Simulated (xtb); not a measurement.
**CH7B2GeO (SMILES [BH]CB[O][GeH3]): GFN1-xTB**

What is the vertical doublet–quartet gap of CH7B2GeO at GFN1-xTB? 

Program for the calculation: xtb 6.7.1.

17 further runs of the same task are left out: 17 set aside as unsound or not needed.

## Step 1: The structure to begin with

The species is CH7B2GeO (12 atoms), meant as a doublet with charge 0. SMILES: `[BH]CB[O][GeH3]`. Geometry: a GFN2-xTB relaxation, a rough one for these elements and not checked as a minimum. This is one conformer, not always the lowest.

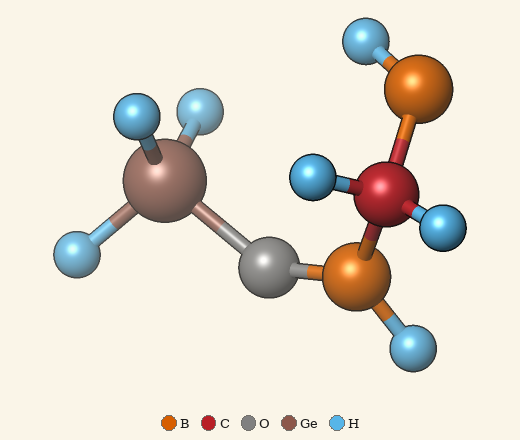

Viewed from a chosen angle; boron orange, carbon red, oxygen grey, germanium brown, hydrogen blue.

## Step 2: Energy and gradient at GFN1-xTB

Contents of struc.xyz:

```xyz
12

B     -1.51667     0.28322     1.39330
C     -0.20013     1.07432     1.24806
B      0.06780     1.29584    -0.31048
O      0.41812     0.30328    -1.12461
Ge     0.60369    -1.42577    -1.14842
H     -1.73869    -0.75358     0.89134
H     -0.13212     2.00982     1.80304
H      0.59061     0.40853     1.61321
H     -0.06606     2.36051    -0.79966
H     -0.71497    -1.97084    -1.60279
H      0.99891    -1.96985     0.19862
H      1.68950    -1.61549    -2.16160
```

On the command line:

```console
$ xtb struc.xyz -u 1 --json --gfn 1 --grad | tee out.txt
```

Log (excerpt; [...] marks lines left out):

```text
* xtb version 6.7.1
[...]
          :  # basis functions                  40          :
[...]
          :  # electrons                        27          :
[...]
          :  Hamiltonian                  GFN1-xTB          :
[...]
          :  net charge                          0          :
          :  unpaired electrons                  1          :
[...]
   *** convergence criteria satisfied after 12 iterations ***
[...]
         ::                     SUMMARY                     ::
         :::::::::::::::::::::::::::::::::::::::::::::::::::::
         :: total energy             -15.006265007981 Eh    ::
         :: gradient norm              0.043341864980 Eh/a0 ::
         :: HOMO-LUMO gap              1.178758748566 eV    ::
         ::.................................................::
         :: SCC energy               -15.146783942062 Eh    ::
         :: -> electrostatic           0.053982286747 Eh    ::
         :: repulsion energy           0.144713283281 Eh    ::
         :: dispersion energy         -0.004194349200 Eh    ::
         :: halogen bond corr.         0.000000000000 Eh    ::
         :: add. restraining           0.000000000000 Eh    ::
         :: total charge              -0.000000000000 e     ::
         :::::::::::::::::::::::::::::::::::::::::::::::::::::
[...]
        14        1.0000           -0.3174951              -8.6395 (HOMO)
        15                         -0.2741765              -7.4607 (LUMO)
[...]
     #   Z sym  total        # sym  WBO       # sym  WBO       # sym  WBO
 ---------------------------------------------------------------------------
     1   5 B    2.368 --     2 C    1.128     6 H    0.913     3 B    0.123
     2   6 C    3.970 --     1 B    1.128     7 H    0.967     3 B    0.910
                             8 H    0.901
     3   5 B    3.254 --     4 O    1.210     9 H    0.918     2 C    0.910
                             1 B    0.123
     4   8 O    2.350 --     3 B    1.210     5 Ge   1.008
     5  32 Ge   4.023 --     4 O    1.008    12 H    0.914    10 H    0.913
                            11 H    0.910
     6   1 H    1.008 --     1 B    0.913
     7   1 H    1.022 --     2 C    0.967
     8   1 H    1.003 --     2 C    0.901
     9   1 H    0.999 --     3 B    0.918
    10   1 H    1.000 --     5 Ge   0.913
[...]
          | TOTAL ENERGY              -15.006265007981 Eh   |
          | GRADIENT NORM               0.043341864980 Eh/α |
          | HOMO-LUMO GAP               1.178758748566 eV   |
           -------------------------------------------------
[...]
```

Standard error:

```text
normal termination of xtb
```

It took 0.047 s on 1 thread of Intel Xeon Platinum 8488C (Sapphire Rapids), shared host.

## Step 3: The quartet at the same level

Contents of in.coord:

```
$coord angs
    -1.5166700     0.2832200     1.3933000  B
    -0.2001300     1.0743200     1.2480600  C
     0.0678000     1.2958400    -0.3104800  B
     0.4181200     0.3032800    -1.1246100  O
     0.6036900    -1.4257700    -1.1484200  Ge
    -1.7386900    -0.7535800     0.8913400  H
    -0.1321200     2.0098200     1.8030400  H
     0.5906100     0.4085300     1.6132100  H
    -0.0660600     2.3605100    -0.7996600  H
    -0.7149700    -1.9708400    -1.6027900  H
     0.9989100    -1.9698500     0.1986200  H
     1.6895000    -1.6154900    -2.1616000  H
$end
```

On the command line:

```console
$ xtb --grad --gfn 1 --json -c 0 --uhf 3 -- in.coord | tee xtb.out
```

Log (excerpt; [...] marks lines left out):

```text
* xtb version 6.7.1
[...]
          :  # basis functions                  40          :
[...]
          :  # electrons                        27          :
[...]
          :  Hamiltonian                  GFN1-xTB          :
[...]
          :  net charge                          0          :
          :  unpaired electrons                  3          :
[...]
   *** convergence criteria satisfied after 16 iterations ***
[...]
         ::                     SUMMARY                     ::
         :::::::::::::::::::::::::::::::::::::::::::::::::::::
         :: total energy             -14.831865293187 Eh    ::
         :: gradient norm              0.076386434915 Eh/a0 ::
         :: HOMO-LUMO gap              1.321524485662 eV    ::
         ::.................................................::
         :: SCC energy               -14.972384227268 Eh    ::
         :: -> electrostatic           0.048686714730 Eh    ::
         :: repulsion energy           0.144713283281 Eh    ::
         :: dispersion energy         -0.004194349200 Eh    ::
         :: halogen bond corr.         0.000000000000 Eh    ::
         :: add. restraining           0.000000000000 Eh    ::
         :: total charge              -0.000000000000 e     ::
         :::::::::::::::::::::::::::::::::::::::::::::::::::::
[...]
        15        1.0000           -0.2557317              -6.9588 (HOMO)
        16                         -0.2071665              -5.6373 (LUMO)
[...]
          | TOTAL ENERGY              -14.831865293187 Eh   |
          | GRADIENT NORM               0.076386434915 Eh/α |
          | HOMO-LUMO GAP               1.321524485662 eV   |
           -------------------------------------------------
[...]
```

Standard error:

```text
normal termination of xtb
```

Wall time 0.047 s (1 thread of Intel Xeon Platinum 8488C (Sapphire Rapids), shared host).

## Step 4: Outcome

At GFN1-xTB:

```
                                        quantity          value
                           doublet: total energy   -15.00627 Eh
                          doublet: dipole moment         1.26 D
            doublet: HOMO energy (partly filled)       -8.64 eV
                            doublet: LUMO energy       -7.46 eV
                      doublet: dispersion energy  -11.01 kJ/mol
               doublet: largest force on an atom     1.241 eV/Å
                           quartet: total energy   -14.83187 Eh
                          quartet: dipole moment         2.55 D
            quartet: HOMO energy (partly filled)       -6.96 eV
                            quartet: LUMO energy       -5.64 eV
                      quartet: dispersion energy  -11.01 kJ/mol
               quartet: largest force on an atom     2.258 eV/Å
vertical energy of the quartet above the doublet       4.746 eV
```

**Reading.** The method runs without spin polarisation, so open shells lack the exchange term that lowers high spin: such gaps come out too high and can have the wrong sign. The largest force (doublet) is 1.24 eV/Å: the shape isn't a stationary point for this species at this level. At this shape the quartet lies 4.75 eV (458 kJ/mol) above the doublet. Mulliken charges (doublet) run from -0.47 on O4 to +0.41 on B3.
